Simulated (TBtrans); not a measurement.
# Transmission: Si chain with one Au atom in line

The transmission of a Si chain with one Au atom in line, at zero bias (PBEsol in SIESTA and TBtrans, DZP basis). The grey steps count the channels that the perfect lead has open at each energy, the most that could pass. The atoms stand where they were built, without relaxation. Spin–orbit coupling is left out. Both spins are treated alike.

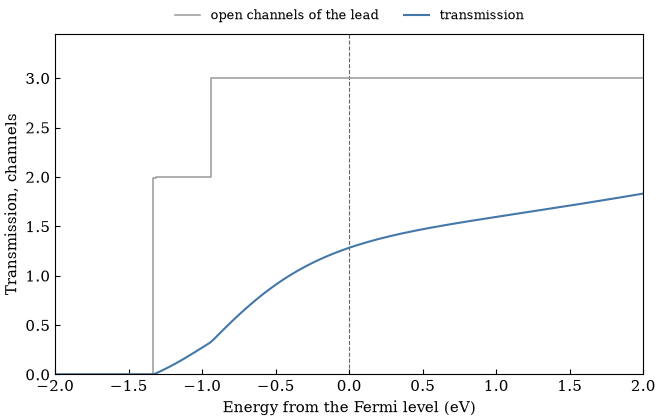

At the Fermi level the lead offers three channels for each spin, of which 1.28 get through. That makes a conductance of 1.28 G₀ (G₀ = 2e²/h). The leads are straight, evenly spaced chains, which a free chain of such atoms needn't be.

Unless a measurement is named, the values are calculated.

Measured cost: 3 s on 2 MPI ranks of Arm Neoverse N1, shared host (TBtrans, transmission, PBEsol, Si12Au, 13 atoms, k-mesh 1×1×2, basis DZP, transverse mesh 1×1). The earlier runs whose files it reads are not counted.
